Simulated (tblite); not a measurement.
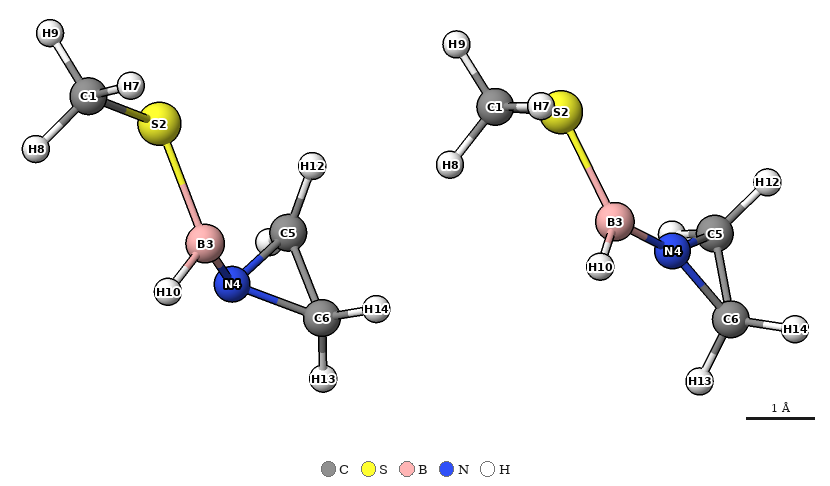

Two geometries of C$_{3}$H$_{8}$BNS, drawn at one scale. One is the start of a relaxation, the other its converged end. The picture is a ball-and-stick view, seen from a free direction.

Method: GFN2-xTB geometry optimisation, gas phase (tblite 0.8.0). 

### Which of the two is the end point?

The right one is the relaxed one. The atom that moves furthest after the best rigid fit is an H atom (0.77 Å). Largest moves by element: H 0.77 Å, N 0.68 Å, B 0.34 Å, S 0.29 Å, C 0.20 Å. Some distances before and after: B–N 1.523 → 1.366 Å, B–S 1.896 → 1.809 Å, C–H 1.127 → 1.084 Å, C–H 1.106 → 1.084 Å. Bond angles that change, for instance: B–N–C 119.7° → 148.0°, B–N–C 121.7° → 149.0°, C–S–B 111.2° → 101.0°. The energy falls by 107.8 kJ/mol in 82 geometry steps.

Timing: the GFN2-xTB geometry optimisation behind this (14 atoms in its input) took 0.66 s of wall time on one thread of Arm Neoverse N1, with a peak memory of 0.18 GiB. The host was shared, so the time is rough.
